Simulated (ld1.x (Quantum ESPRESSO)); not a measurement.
# Dysprosium: generating and testing an ultrasoft potential

Do these settings give a usable potential? It is generated, then checked for transferability, scattering, ghosts and hardness.

Program: ld1.x (Quantum ESPRESSO) 7.5. Reference atom: PBE, scalar-relativistic, spherical and spin-unpolarised. All values are calculated.

## (1) The atom and the settings

Typed settings, in words:

| Quantity | Value |
| --- | --- |
| element | dysprosium (Dy, Z = 66) |
| type | ultrasoft |
| frozen core | [Kr] 4d10 |
| valence charge | 20 |
| reference configuration | 4f10 5s2 5p6 5d0 6s2 6p0 |
| partial waves | 5s (bound): rcut 2.05, rcutus 2.70 bohr; 6s (bound): rcut 2.05, rcutus 2.70 bohr; 5p (bound): rcut 2.05, rcutus 2.35 bohr; 6p (bound, empty): rcut 2.05, rcutus 2.35 bohr; 5d (bound, empty): rcut 2.55, rcutus 3.10 bohr; 5d channel at 0.82 Ry: rcut 2.55, rcutus 3.10 bohr; 4f (bound): rcut 1.00, rcutus 1.15 bohr; 4f channel at 1.55 Ry: rcut 1.00, rcutus 1.15 bohr |
| local potential | all-electron potential smoothed inside 1.45 bohr (lloc = -1) |
| core correction | Bessel-smoothed model core, default radius (core density twice the valence density) |
| augmentation charge | PSQ, inside the norm-conserving radii |

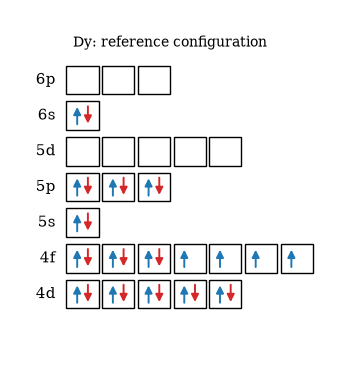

The outer shells as boxes. The arrows follow Hund's rule for the drawing; the calculation itself is spin-unpolarised.

An earlier all-electron run gives the scale for the radii.

All-electron outer shells of the reference configuration (PBE, scalar-relativistic, ld1.x):

```csv
shell,level (eV),outermost node (bohr),outermost maximum (bohr)
4p,-291.60,0.28,0.51
4d,-153.01,0.26,0.53
5s,-48.92,0.63,1.16
5p,-25.35,0.67,1.33
6s,-3.75,1.57,3.48
4f,-3.11,–,0.54
5d,-1.17,0.76,2.11
6p,-1.16,1.93,4.82
```

## (2) Generating the potential

Dy.in

```
 &input
   title='Dy', zed=66., rel=1, dft='PBE', iswitch=3,
   config='[Xe] 4f10 5d0 6s2 6p0',
   nld=4, rlderiv=3.35, eminld=-6.0, emaxld=5.0, deld=0.02
 /
 &inputp
   pseudotype=3, tm=.true., lloc=-1, rcloc=1.45,
   nlcc=.true., new_core_ps=.true.,
   which_augfun='PSQ', rmatch_augfun_nc=.true.,
   file_pseudopw='Dy.UPF', file_wfcaegen='ae.wfc', file_wfcncgen='nc.wfc', file_beta='beta', file_chi='chi', file_wfcusgen='us.wfc'
 /
8
5S  1  0   2.00   0.00  2.05  2.70  0.0
6S  2  0   2.00   0.00  2.05  2.70  0.0
5P  2  1   6.00   0.00  2.05  2.35  0.0
6P  3  1   0.00   0.00  2.05  2.35  0.0
5D  3  2   0.00   0.00  2.55  3.10  0.0
5D  3  2   0.00   0.82  2.55  3.10  0.0
4F  4  3  10.00   0.00  1.00  1.15  0.0
4F  4  3   0.00   1.55  1.00  1.15  0.0
 &test
   configts(1)='4f10 5s2 5p6 5d0 6s2 6p0'
 /
```

Launch:

```
$ ld1.x < Dy.in > Dy.out
```

The output, Dy.out (without the banner and most projector matrices):

```text
     Program LD1 v.7.5
     --------------------------- All-electron run ----------------------------

     Dy
     scalar relativistic calculation

     atomic number is 66.00
     dft =PBE   lsd =0 sic =0 latt =0  beta=0.20 tr2=1.0E-14
     Exchange-correlation= PBE
                           (   1   4   3   4   0   0   0)
     mesh =1265 r(mesh) = 100.51885 a.u. xmin = -7.00 dx = 0.01250
     1 Ry =  13.60569312 eV, c = 137.03599908

     n l     nl                  e(Ry)          e(Ha)          e(eV)
     1 0     1S 1( 2.00)     -3944.1473     -1972.0737    -53662.8578
     2 0     2S 1( 2.00)      -656.7874      -328.3937     -8936.0482
     2 1     2P 1( 6.00)      -582.7096      -291.3548     -7928.1676
     3 0     3S 1( 2.00)      -146.1942       -73.0971     -1989.0740
     3 1     3P 1( 6.00)      -123.4577       -61.7288     -1679.7271
     4 0     4S 1( 2.00)       -28.9153       -14.4576      -393.4120
     4 1     4P 1( 6.00)       -21.4321       -10.7160      -291.5981
     3 2     3D 1(10.00)       -94.2416       -47.1208     -1282.2229
     5 0     5S 1( 2.00)        -3.5954        -1.7977       -48.9178
     5 1     5P 1( 6.00)        -1.8631        -0.9315       -25.3485
     4 2     4D 1(10.00)       -11.2462        -5.6231      -153.0128
     4 3     4F 1(10.00)        -0.2284        -0.1142        -3.1081
     5 2     5D 1( 0.00)        -0.0860        -0.0430        -1.1706
     6 0     6S 1( 2.00)        -0.2753        -0.1377        -3.7460
     6 1     6P 1( 0.00)        -0.0852        -0.0426        -1.1592

     final scf error:  4.5E-15 reached in  29 iterations

     Etot =  -24314.518395 Ry,  -12157.259197 Ha, -330815.875713 eV

     Ekin =   26234.785417 Ry,   13117.392708 Ha,  356942.439526 eV
     Encl =  -59505.737388 Ry,  -29752.868694 Ha, -809616.801953 eV
     Eh   =    9482.429443 Ry,    4741.214722 Ha,  129015.025066 eV
     Exc  =    -525.995867 Ry,    -262.997934 Ha,   -7156.538353 eV

     normalization and overlap integrals

     s(1S/1S) =  1.000000  <r> =   0.0211  <r2> =    0.0006  r(max) =   0.0134
     s(2S/2S) =  1.000000  <r> =   0.0898  <r2> =    0.0095  r(max) =   0.0760
     s(2P/2P) =  1.000000  <r> =   0.0795  <r2> =    0.0077  r(max) =   0.0614
     s(3S/3S) =  1.000000  <r> =   0.2345  <r2> =    0.0628  r(max) =   0.2145
     s(3P/3P) =  1.000000  <r> =   0.2334  <r2> =    0.0631  r(max) =   0.2118
     s(4S/4S) =  1.000000  <r> =   0.5299  <r2> =    0.3169  r(max) =   0.4955
     s(4P/4P) =  1.000000  <r> =   0.5616  <r2> =    0.3588  r(max) =   0.5145
     s(3D/3D) =  1.000000  <r> =   0.2121  <r2> =    0.0528  r(max) =   0.1734
     s(5S/5S) =  1.000000  <r> =   1.3013  <r2> =    1.9082  r(max) =   1.1593
     s(5P/5P) =  1.000000  <r> =   1.5468  <r2> =    2.7304  r(max) =   1.3302
     s(4D/4D) =  1.000000  <r> =   0.6098  <r2> =    0.4317  r(max) =   0.5341
     s(4F/4F) =  1.000000  <r> =   0.8818  <r2> =    1.0934  r(max) =   0.5408
     s(5D/5D) =  1.000000  <r> =   3.5232  <r2> =   16.1394  r(max) =   2.1124
     s(6S/6S) =  1.000000  <r> =   4.1141  <r2> =   19.3101  r(max) =   3.4828
     s(6P/6P) =  1.000000  <r> =   5.9474  <r2> =   40.9488  r(max) =   4.8203

     ------------------------ End of All-electron run ------------------------

     --------------------- Generating US pseudopotential ---------------------

      Generating local potential from pseudized AE potential:
      Matching radius rcloc =   1.4500

      Local pseudo, rcloc= 1.434 Estimated cut-off energy=    12.14 Ry

      Computing core charge for nlcc:

       r > 0.75 : true rho core
      Core charge pseudized with two Bessel functions
      Integrated core pseudo-charge :  27.09
      Wfc-us  5S rcutus= 2.679  Estimated cut-off energy=     8.13 Ry
      Wfc-us  6S rcutus= 2.679  Estimated cut-off energy=    16.55 Ry
      Wfc-us  5P rcutus= 2.364  Estimated cut-off energy=    15.14 Ry
      Wfc-us  6P rcutus= 2.364  Estimated cut-off energy=    27.63 Ry
      Wfc-us  5D rcutus= 3.112  Estimated cut-off energy=    11.67 Ry
      Wfc-us  5D rcutus= 3.112  Estimated cut-off energy=    19.96 Ry
      Wfc-us  4F rcutus= 1.145  Estimated cut-off energy=   120.37 Ry
      Wfc-us  4F rcutus= 1.145  Estimated cut-off energy=   150.44 Ry

     Q pseudized with Bessel functions
     Expected ecutrho=     592.8085 due to l1=  3   l2=  3

     ------------------- End of pseudopotential generation -------------------

     [... the all-electron block is printed once more ...]


     Computing logarithmic derivative in   3.33381
     Computing logarithmic derivative in   3.33381
     Computing the partial wave expansion
     R is outside the sphere for l=    0 j= 0.00
     R is outside the sphere for l=    0 j= 0.00
     R is outside the sphere for l=    1 j= 0.00
     R is outside the sphere for l=    1 j= 0.00
     R is outside the sphere for l=    2 j= 0.00
     R is outside the sphere for l=    2 j= 0.00
     R is outside the sphere for l=    3 j= 0.00
     R is outside the sphere for l=    3 j= 0.00

     ---------------------- Testing the pseudopotential ----------------------

     Dy
     scalar relativistic calculation

     atomic number is 66.00   valence charge is 20.00
     dft =PBE   lsd =0 sic =0 latt =0  beta=0.20 tr2=1.0E-14
     mesh =1265 r(mesh) = 100.51885 xmin = -7.00 dx = 0.01250

     n l     nl             e AE (Ry)        e PS (Ry)    De AE-PS (Ry)
     4 3     4F   1(10.00)       -0.22844       -0.22838       -0.00006
     1 0     5S   1( 2.00)       -3.59539       -3.59528       -0.00011
     2 1     5P   1( 6.00)       -1.86308       -1.86298       -0.00011
     3 2     5D   1( 0.00)       -0.08603       -0.08599       -0.00005
     2 0     6S   1( 2.00)       -0.27532       -0.27530       -0.00002
     3 1     6P   1( 0.00)       -0.08520       -0.08519       -0.00001

     eps = 1.1E-15  iter = 12

     Etot =  -24314.518395 Ry,  -12157.259197 Ha, -330815.875713 eV
     Etotps =  -411.394074 Ry,    -205.697037 Ha,   -5597.301527 eV

     Ekin =     116.362364 Ry,      58.181182 Ha,    1583.190620 eV
     Encl =    -732.753754 Ry,    -366.376877 Ha,   -9969.622713 eV
     Ehrt =     288.393215 Ry,     144.196607 Ha,    3923.789581 eV
     Ecxc =    -155.226420 Ry,     -77.613210 Ha,   -2111.963032 eV
     (Ecc =    -106.618395 Ry,     -53.309198 Ha,   -1450.617164 eV)
     Epseu=      71.830520 Ry,      35.915260 Ha,     977.304017 eV

     ---------------------- End of pseudopotential test ----------------------
```

Run time: 2.2 s. Hardware: 1 thread, shared host. (Generation and the later configuration tests together.)

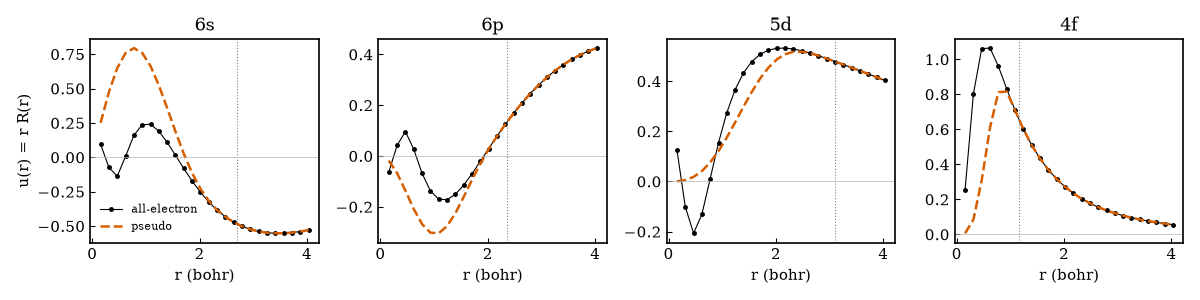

Bound waves of the atom and their pseudo partners (6s, 6p, 5d, 4f), with the matching radii dotted. The curves join 26 sampled radii, too few to resolve the innermost nodes.

## (3) Transferability test

Dy.test.in

```
 &input
   title='Dy', zed=66., rel=1, dft='PBE', iswitch=2,
   config='[Xe] 4f10 5d0 6s2 6p0'
 /
 &test
   file_pseudo='Dy.UPF', nconf=8,
   configts(1)='4f10 5s2 5p6 5d0 6s2 6p0',
   configts(2)='4f10 5s2 5p6 5d0 6s1 6p0',
   configts(3)='4f10 5s2 5p6 5d0 6s0 6p0',
   configts(4)='4f9 5s2 5p6 5d0 6s0 6p0',
   configts(5)='4f10 5s2 5p6 5d0 6s0 6p2',
   configts(6)='4f9 5s2 5p6 5d0 6s2 6p0',
   configts(7)='4f10 5s2 5p6 5d0 6s1 6p1',
   configts(8)='4f8 5s2 5p6 5d0 6s0 6p0'
 /
```

Launch:

```
$ ld1.x < Dy.test.in > Dy.test.out
```

Dy.test.out, the pseudopotential blocks:

```text
     ---------------------- Testing the pseudopotential ----------------------

     Dy
     scalar relativistic calculation

     atomic number is 66.00   valence charge is 20.00
     dft =PBE   lsd =0 sic =0 latt =0  beta=0.20 tr2=1.0E-14
     mesh =1265 r(mesh) = 100.51885 xmin = -7.00 dx = 0.01250

     n l     nl             e AE (Ry)        e PS (Ry)    De AE-PS (Ry)
     4 3     4F   1(10.00)       -0.22844       -0.22838       -0.00006
     1 0     5S   1( 2.00)       -3.59539       -3.59528       -0.00011
     2 1     5P   1( 6.00)       -1.86308       -1.86298       -0.00011
     3 2     5D   1( 0.00)       -0.08603       -0.08599       -0.00005
     2 0     6S   1( 2.00)       -0.27532       -0.27530       -0.00002
     3 1     6P   1( 0.00)       -0.08520       -0.08519       -0.00001

     eps = 9.6E-16  iter = 12

     Etot =  -24314.518395 Ry,  -12157.259197 Ha, -330815.875713 eV
     Etotps =  -411.394074 Ry,    -205.697037 Ha,   -5597.301530 eV

     Ekin =     116.362364 Ry,      58.181182 Ha,    1583.190617 eV
     Encl =    -732.753754 Ry,    -366.376877 Ha,   -9969.622714 eV
     Ehrt =     288.393215 Ry,     144.196607 Ha,    3923.789582 eV
     Ecxc =    -155.226420 Ry,     -77.613210 Ha,   -2111.963032 eV
     (Ecc =    -106.618395 Ry,     -53.309198 Ha,   -1450.617164 eV)
     Epseu=      71.830520 Ry,      35.915260 Ha,     977.304017 eV

     ---------------------- End of pseudopotential test ----------------------
```

7 tests gave no usable energy difference (4f10 5s2 5p6 5d0 6s1 6p0; 4f10 5s2 5p6 5d0 6s0 6p0; 4f9 5s2 5p6 5d0 6s0 6p0; 4f10 5s2 5p6 5d0 6s0 6p2; others); the test run stopped with "negative norm?".

## (4) Logarithmic derivatives

Taken from the files of the generation run. The phase is arctan(r·u′/u) with u = r·R, unwrapped, with energies in Ry. A pole is an energy at which the radial function vanishes at the test radius. The pseudo phase is shifted by a multiple of π to meet the all-electron one at the reference energy. Levels narrower than the energy grid can be missing from the poles. Left out: s, p, where the overlap operator is not positive , so their phases aren't trusted. The last column is the largest difference on the grid between −1 and +1 Ry.

| channel | radius (bohr) | reference (Ry) | poles AE | poles PS | window around the reference with phases within 0.05 rad (Ry) | largest difference near zero (rad) |
| --- | --- | --- | --- | --- | --- | --- |
| d | 3.33 | -0.09 | 0.42, 4.36 | 0.42, 2.33 | below 1.5 | 0.003 |
| f | 3.33 | -0.23 | -0.21, 2.75 | -0.21, 2.75 | the whole range | 0.000 |

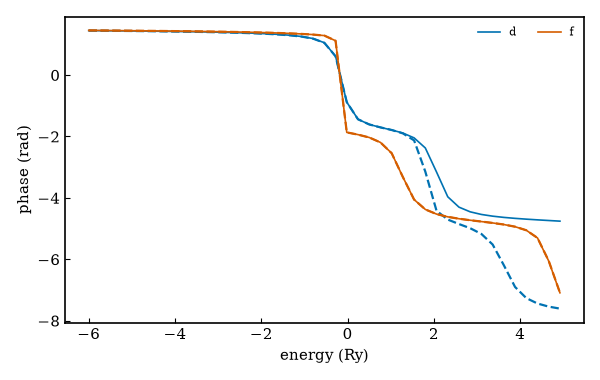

Phases by channel: all-electron solid, pseudo dashed.

## (5) Plane-wave convergence, by spherical Bessel functions

This step uses the generator's waves and projectors in a separate script. Basis: spherical Bessel functions vanishing at 20 bohr, q² up to the cutoff; potential fixed at the reference.

No cutoffs are read. The overlap operator is not positive in s, p (lowest eigenvalue -0.162), so the test is not defined there. The ghost test is not conclusive.

## (6) Outcome

```
                                                quantity                        value
                                                 cutoffs               not determined
                                            bound ghosts               not determined
                                     configuration tests  no usable energy difference
largest phase difference near zero energy, channels read                    0.003 rad
         lowest eigenvalue of the overlap (Bessel basis)                   -0.162 (p)
               density cutoff estimated by the generator                       593 Ry
```

**Reading.** The overlap operator is not positive definite in s, p, so a plane-wave run would break down once the basis is large enough. The test run broke off, so later configurations gave nothing; no test gave an energy difference. No cutoffs are read. Ghosts could not be judged. Near zero energy the phases of the channels with partial waves that could be evaluated agree within 0.003 rad. All of this concerns the isolated atom, not yet a solid.
